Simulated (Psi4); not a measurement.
## Single-point calculation of CH7NSn

- system: CH7NSn, SMILES C[NH][SnH3]
- method: r2SCAN/def2-SVP, RKS, core potentials def2 (Psi4 1.11)

The geometry comes from this level: PBE0-D4/def2-TZVP.

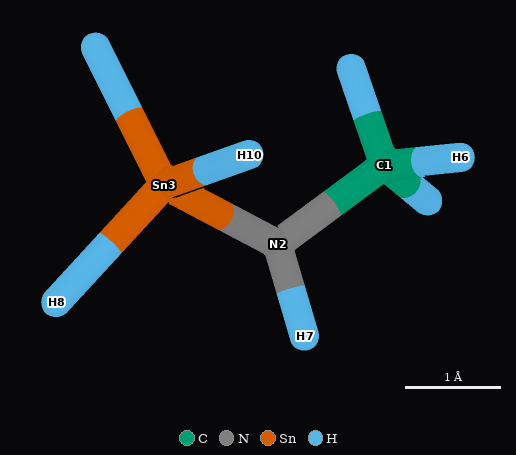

The structure as given in the input (stick view, seen at a tilt; atoms are numbered from 1 in the order of the input). Sticks mark near contacts. Bond lengths as drawn: C–H 1.09 to 1.10 Å, C–N 1.45 Å, H–N 1.01 Å, H–Sn 1.70 to 1.72 Å and N–Sn 2.03 Å.

Input (job.py):
```python
import psi4

psi4.set_memory('1600 MB')
psi4.set_num_threads(1)
psi4.set_output_file('run.log', False)

molecule = psi4.geometry("""
0 1
C     -0.898400     0.758000    -0.879200
N     -0.343000    -0.532900    -0.516500
Sn     0.897300    -0.629400     1.085100
H     -1.664200     0.637600    -1.652700
H     -1.396800     1.201100    -0.011700
H     -0.168200     1.494600    -1.247500
H      0.037300    -1.004000    -1.326200
H      1.451700    -2.239000     1.169900
H     -0.052600    -0.195500     2.433700
H      2.220200     0.458400     0.948000
symmetry c1
""")

options = {'basis': 'def2-SVP', 'reference': 'rks', 'scf_type': 'df', 'diis_max_vecs': 4}
psi4.set_options(options)

e = psi4.energy("r2scan", molecule=molecule)
print(f'total energy {e:.8f} hartree = {e * 27.211386:.5f} eV')
for k, v in sorted(psi4.core.scalar_variables().items()):
    print(f'{k:45s} {v:18.10f}')
```

Run on 1 thread of Intel Xeon (Sapphire Rapids), 16 GiB of memory available, shared host.

Command:
```bash
python job.py
```

Output:
```
h
    h
    h

    -----------------------------------------------------------------------

    Memory:     1.5 GiB
    Threads:    1
                ecpint, einsums, f̶o̶r̶t̶e̶, gauxc, gcp, g̶d̶m̶a̶, geometric, g̶p̶u̶_̶d̶f̶c̶c̶,
                i̶n̶t̶e̶g̶r̶a̶t̶o̶r̶x̶x̶, i̶p̶i̶, libefp, m̶d̶i̶, m̶p̶2̶d̶, m̶r̶c̶c̶, ooo,
                o̶p̶e̶n̶f̶e̶r̶m̶i̶o̶n̶p̶s̶i̶4̶, pcmsolver, p̶s̶i̶4̶f̶o̶c̶k̶c̶i̶, p̶s̶i̶x̶a̶s̶,
                p̶y̶e̶i̶n̶s̶u̶m̶s̶, r̶e̶s̶p̶, s̶i̶m̶i̶n̶t̶, s̶n̶s̶m̶p̶2̶,
                v̶2̶r̶d̶m̶_̶c̶a̶s̶s̶c̶f̶

   => Loading Basis Set <=

    Name: DEF2-SVP
    Role: ORBITAL
    Keyword: BASIS

    !!!  WARNING: ECP capability is in beta. Please check occupations closely.  !!!

         ---------------------------------------------------------
                                   SCF
                              RKS Reference
                        1 Threads,   1525 MiB Core
         ---------------------------------------------------------

  ==> Geometry <==

    Molecular point group: c1
    Full point group: C1

    Geometry (in Angstrom), charge = 0, multiplicity = 1:

       Center              X                  Y                   Z               Mass
    ------------   -----------------  -----------------  -----------------  -----------------
         C           -1.502709001194     1.238365426321    -1.615593873954    12.000000000000
         N           -0.947309001194    -0.052534573679    -1.252893873954    14.003074004430
         SN           0.292990998806    -0.149034573679     0.348706126046   119.902201630000
         H           -2.268509001194     1.117965426321    -2.389093873954     1.007825032230
         H           -2.001109001194     1.681465426321    -0.748093873954     1.007825032230
         H           -0.772509001194     1.974965426321    -1.983893873954     1.007825032230
         H           -0.567009001194    -0.523634573679    -2.062593873954     1.007825032230
         H            0.847390998806    -1.758634573679     0.433506126046     1.007825032230
         H           -0.656909001194     0.284865426321     1.697306126046     1.007825032230
         H            1.615890998806     0.938765426321     0.211606126046     1.007825032230

  Running in c1 symmetry.

  Rotational constants: A =      0.80890  B =      0.10031  C =      0.09519 [cm^-1]
  Rotational constants: A =  24250.06463  B =   3007.33491  C =   2853.67145 [MHz]
  Nuclear repulsion =  142.870733366301579

  Charge       = 0
  Multiplicity = 1
  Electrons    = 42
  Nalpha       = 21
  Nbeta        = 21

  ==> Algorithm <==

  SCF Algorithm Type is DF.
  DIIS enabled.
  MOM disabled.
  Fractional occupation disabled.
  Guess Type is SAD.
  Energy threshold   = 1.00e-06
  Density threshold  = 1.00e-06
  Integral threshold = 1.00e-12

  ==> Primary Basis <==

  Basis Set: DEF2-SVP
    Blend: DEF2-SVP
    Number of shells: 43
    Number of basis functions: 89
    Number of Cartesian functions: 93
    Spherical Harmonics?: true
    Max angular momentum: 2

  Core potential: DEF2-SVP
    Number of shells: 4
    Number of ECP primitives: 18
    Number of ECP core electrons: 28
    Max angular momentum: 3

  ==> DFT Potential <==

   => LibXC <=

    Version 7.1.2

   => Composite Functional: R2SCAN <=

    r2SCAN Meta-GGA XC Functional  (0.1021/acs.jpclett.0c02405)

    Deriv               =              1
    GGA                 =           TRUE
    Meta                =           TRUE

    Exchange Hybrid     =          FALSE
    MP2 Hybrid          =          FALSE

   => Exchange Functionals <=

    1.0000   XC_MGGA_X_R2SCAN

   => Correlation Functionals <=

    1.0000   XC_MGGA_C_R2SCAN

   => LibXC Density Thresholds  <==

    XC_MGGA_C_R2SCAN:  1.00E-15
    XC_MGGA_X_R2SCAN:  1.00E-11

   => Molecular Quadrature <=

    Radial Scheme          =       TREUTLER
    Pruning Scheme         =           NONE
    Nuclear Scheme         =       TREUTLER

    Blocking Scheme        =         OCTREE
    BS radius alpha        =              1
    Pruning alpha          =              1
    Radial Points          =             75
    Spherical Points       =            302
    Total Points           =         216053
    Total Blocks           =           1663
    Max Points             =            256
    Max Functions          =             89
    Weights Tolerance      =       1.00E-15

   => Loading Basis Set <=

    Name: (DEF2-SVP AUX)
    Role: JKFIT
    Keyword: DF_BASIS_SCF

  ==> Integral Setup <==

  DFHelper Memory: AOs need 0.033 GiB; user supplied 0.033 GiB.
  SCF_SUBTYPE=INCORE selected. In-core MEM_DF algorithm will be used.
  Using in-core AOs.

  ==> MemDFJK: Density-Fitted J/K Matrices <==

    J tasked:                   Yes
    K tasked:                    No
    wK tasked:                   No
    Memory [MiB]:                33
    Algorithm:                 Core
    Schwarz Cutoff:           1E-12
    Mask sparsity (%):       1.1362
    Fitting Condition:        1E-10

   => Auxiliary Basis Set <=

  Basis Set: (DEF2-SVP AUX)
    Blend: DEF2-UNIVERSAL-JKFIT
    Number of shells: 138
    Number of basis functions: 496
    Number of Cartesian functions: 631
    Spherical Harmonics?: true
    Max angular momentum: 5

  Cached 50.0% of DFT collocation blocks in 0.569 [GiB].

  Minimum eigenvalue in the overlap matrix is 7.8513866323E-03.
  Reciprocal condition number of the overlap matrix is 1.4102289823E-03.
    Using symmetric orthogonalization.

  ==> Pre-Iterations <==

  SCF Guess: Superposition of Atomic Densities via on-the-fly atomic UHF (no occupation information).

   -------------------------
    Irrep   Nso     Nmo
   -------------------------
     A         89      89
   -------------------------
    Total      89      89
   -------------------------

  ==> Iterations <==

                           Total Energy        Delta E     RMS |[F,P]|

   @DF-RKS iter SAD:  -309.72516440166658   -3.09725e+02   0.00000e+00
   @DF-RKS iter   1:  -310.87646252516987   -1.15130e+00   9.77381e-03 DIIS/ADIIS
   @DF-RKS iter   2:  -309.31390855189824    1.56255e+00   1.95095e-02 DIIS/ADIIS
   @DF-RKS iter   3:  -311.23167032134262   -1.91776e+00   2.72605e-03 DIIS/ADIIS
   @DF-RKS iter   4:  -311.25844606310574   -2.67757e-02   1.40007e-03 DIIS/ADIIS
   @DF-RKS iter   5:  -311.26519563669603   -6.74957e-03   3.35531e-04 DIIS/ADIIS
   @DF-RKS iter   6:  -311.26567738636362   -4.81750e-04   8.19619e-05 DIIS
   @DF-RKS iter   7:  -311.26567784484070   -4.58477e-07   8.37727e-05 DIIS
   @DF-RKS iter   8:  -311.26570613570459   -2.82909e-05   1.18014e-05 DIIS
   @DF-RKS iter   9:  -311.26570679525088   -6.59546e-07   4.08474e-06 DIIS
   @DF-RKS iter  10:  -311.26570683809263   -4.28417e-08   2.71836e-06 DIIS
   @DF-RKS iter  11:  -311.26570686267354   -2.45809e-08   1.06012e-06 DIIS
   @DF-RKS iter  12:  -311.26570686753973   -4.86619e-09   3.21235e-07 DIIS
  Energy and wave function converged.

  ==> Post-Iterations <==

   Electrons on quadrature grid:
      Ntotal   =   42.0000278823 ; deviation = 2.788e-05

    Orbital Energies [Eh]
    ---------------------

    Doubly Occupied:

       1A    -14.146984     2A    -10.066182     3A     -5.038549
       4A     -3.378115     5A     -3.377440     6A     -3.376620
       7A     -0.971938     8A     -0.967237     9A     -0.966081
      10A     -0.962472    11A     -0.962247    12A     -0.807626
      13A     -0.609221    14A     -0.486008    15A     -0.426375
      16A     -0.385858    17A     -0.367666    18A     -0.303152
      19A     -0.299378    20A     -0.288835    21A     -0.190904

    Virtual:

      22A     -0.002316    23A      0.017256    24A      0.040456
      25A      0.051850    26A      0.096149    27A      0.117621
      28A      0.145257    29A      0.157421    30A      0.192659
      31A      0.214273    32A      0.227453    33A      0.247746
      34A      0.297329    35A      0.310464    36A      0.338503
      37A      0.443597    38A      0.463565    39A      0.476787
      40A      0.498879    41A      0.517285    42A      0.580687
      43A      0.637065    44A      0.684726    45A      0.689996
      46A      0.707643    47A      0.733840    48A      0.740537
      49A      0.764156    50A      0.834586    51A      0.861785
      52A      0.914415    53A      0.970671    54A      1.129860
      55A      1.207390    56A      1.327282    57A      1.370488
      58A      1.475779    59A      1.520346    60A      1.544453
      61A      1.549927    62A      1.587601    63A      1.642758
      64A      1.689215    65A      1.707506    66A      1.771638
      67A      1.802415    68A      1.831391    69A      1.844092
      70A      1.913165    71A      1.944813    72A      1.955830
      73A      2.008221    74A      2.135049    75A      2.253027
      76A      2.316467    77A      2.383968    78A      2.576110
      79A      2.631323    80A      2.682869    81A      2.711193
      82A      2.964179    83A      3.021801    84A      3.066145
      85A      3.376927    86A     14.868250    87A     14.949606
      88A     15.375248    89A     51.964867

    Final Occupation by Irrep:
              A
    DOCC [    21 ]
    NA   [    21 ]
    NB   [    21 ]

  @DF-RKS Final Energy:  -311.26570686753973

   => Energetics <=

    Nuclear Repulsion Energy =            142.8707333663015788
    One-Electron Energy =                -790.4168198433065982
    Two-Electron Energy =                 369.2880159599089893
    DFT Exchange-Correlation Energy =     -33.0076363504437253
    Empirical Dispersion Energy =           0.0000000000000000
    VV10 Nonlocal Energy =                  0.0000000000000000
    Total Energy =                       -311.2657068675397340

Computation Completed

Properties will be evaluated at   0.000000,   0.000000,   0.000000 [a0]

Properties computed using the SCF density matrix

 Multipole Moments:

 ------------------------------------------------------------------------------------
     Multipole            Electronic (a.u.)      Nuclear  (a.u.)        Total (a.u.)
 ------------------------------------------------------------------------------------

 L = 1.  Multiply by 2.5417464519 to convert [e a0] to [Debye]
 Dipole X            :         24.7610264          -24.5747129            0.1863134
 Dipole Y            :        -14.0595540           14.1719026            0.1123486
 Dipole Z            :         29.3036305          -29.5431141           -0.2394836
 Magnitude           :                                                    0.3235541

 ------------------------------------------------------------------------------------

	total time  =         16 seconds =       0.27 minutes
```

Standard output:
```
total energy -311.26570687 hartree = -8469.97130 eV
CURRENT ENERGY                                   -311.2657068675
CURRENT REFERENCE ENERGY                         -311.2657068675
DD SOLVATION ENERGY                                 0.0000000000
DFT FUNCTIONAL TOTAL ENERGY                      -311.2657068675
DFT TOTAL ENERGY                                 -311.2657068675
DFT VV10 ENERGY                                     0.0000000000
DFT XC ENERGY                                     -33.0076363504
GRID ELECTRONS ALPHA                               21.0000139411
GRID ELECTRONS BETA                                21.0000139411
GRID ELECTRONS TOTAL                               42.0000278823
NUCLEAR REPULSION ENERGY                          142.8707333663
ONE-ELECTRON ENERGY                              -790.4168198433
PCM POLARIZATION ENERGY                             0.0000000000
PE ENERGY                                           0.0000000000
SCF ITERATION ENERGY                             -311.2657068675
SCF ITERATIONS                                     12.0000000000
SCF TOTAL ENERGY                                 -311.2657068675
TWO-ELECTRON ENERGY                               369.2880159599
XC GRID RADIAL POINTS                              75.0000000000
XC GRID SPHERICAL POINTS                          302.0000000000
XC GRID TOTAL POINTS                           216053.0000000000
```

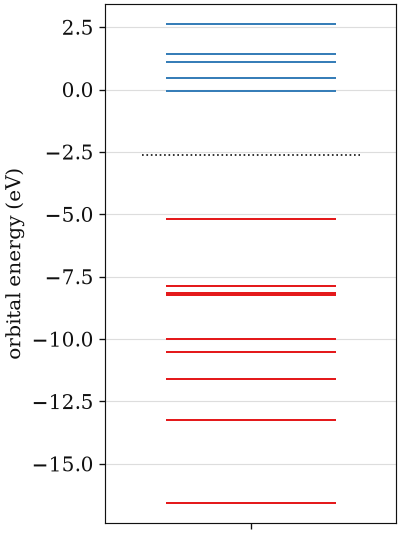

Orbital energies near the frontier; the dotted line parts filled from empty levels, and levels within 0.02 eV of each other stand side by side. Highest filled −5.19 eV, lowest empty −0.06 eV, 5.13 eV apart.

Summary:

| quantity | value |
| --- | --- |
| outcome | converged |
| total energy | −311.265707 hartree |
| basis functions | 89 |
| HOMO | −5.19 eV |
| LUMO | −0.06 eV |
| dipole moment | 0.82 D |
| wall time | 17 s |
| peak memory | 0.83 GiB |
